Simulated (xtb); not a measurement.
Geometry relaxation of CH$_{4}$AlNTe (part 4 of 4)

CH$_{4}$AlNTe, SMILES [NH2][Al]1[CH2][Te]1; GFN2-xTB (xtb 6.7.1). 

Geometry of the input (Å):
```
N  -0.9913  1.7450  -0.3798
Al -0.2824  0.0621  -0.2140
C  0.9073  -1.1647  0.6432
Te -0.3267  -2.2399  -0.9527
H  -1.5653  2.0466  -1.0166
H  -0.6228  2.5393  0.0138
H  1.9514  -1.3443  0.2069
H  0.8648  -1.7106  1.5116
```

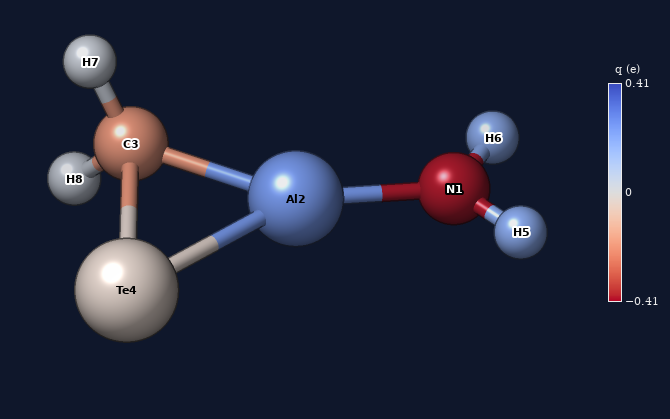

Mulliken charges, as the colour of each atom (ball-and-stick view, seen at a tilt; atoms are numbered from 1 in the order of the input). By element: N −0.39, Al +0.23, C −0.19, Te −0.03 and H +0.02 to +0.18 e.

Summary:

- outcome: converged
- electrons treated: 22
- total energy: −11.235349 hartree
- dispersion energy: −0.004433 hartree
- basis functions: 32
- HOMO: −9.06 eV
- LUMO: −6.61 eV
- zero-point energy: 0.048154 hartree
- dipole moment: 3.23 D
- wavenumbers, lowest and highest: 121 and 3395 cm⁻¹
- hardware: 1 thread of Intel Xeon @ 2.50GHz (Skylake/Cascade Lake), 189 GiB of memory available, shared host
- wall time: 0.56 s
- peak memory: 0.071 GiB

Remarks:

Settings noted for this run: method = gfn2-xtb; task = optfreq; opt_level = normal; x = {}; partner = base.
